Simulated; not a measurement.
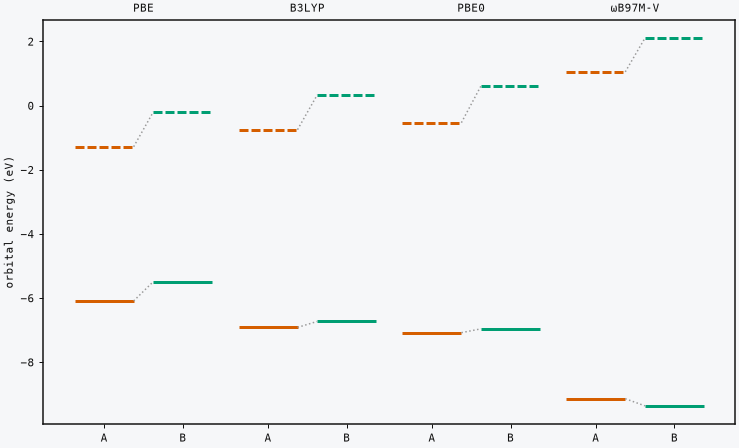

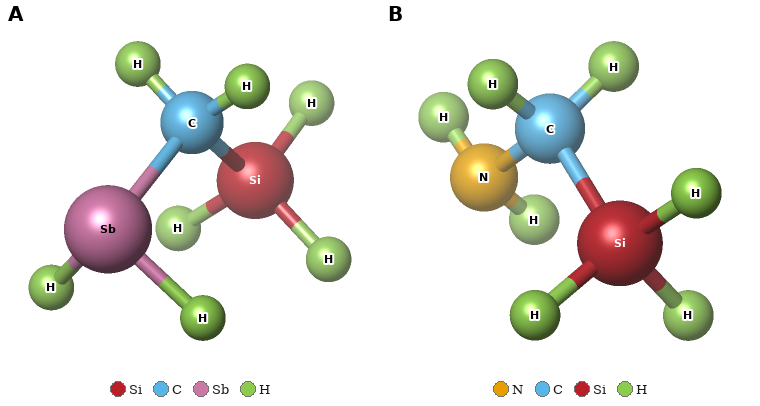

One change: A, CH₇SbSi (SMILES [SiH3][CH2][SbH2]), becomes B, CH₇NSi (SMILES NC[SiH3]). SbH₂ on C is replaced by NH₂. HOMO (solid) and LUMO (dashed) computed in def2-TZVPP at PBE0-D4/def2-TZVP geometries, both minima by their frequencies, gas phase. Empty levels above zero depend strongly on the basis.

What does the change do to HOMO and LUMO?

Answer. PBE: the HOMO rises by 0.60 eV, the LUMO rises by 1.09 eV, and the separation goes from 4.81 to 5.29 eV. B3LYP: the HOMO rises by 0.19 eV, the LUMO rises by 1.08 eV, and the separation goes from 6.16 to 7.06 eV. PBE0: the HOMO rises by 0.12 eV, the LUMO rises by 1.15 eV, and the separation goes from 6.55 to 7.58 eV. ωB97M-V: the HOMO falls by 0.22 eV, the LUMO rises by 1.05 eV, and the separation goes from 10.19 to 11.46 eV.

Do the functionals agree on the effect?

Answer. Not on every direction; the HOMO shift lies between −0.22 and 0.60 eV and the LUMO shift between 1.05 and 1.15 eV, while the separations themselves differ by up to 6.2 eV between functionals.

Known limits of this run: core potentials past krypton; spin-orbit coupling is left out, and with Sb it can shift these values.
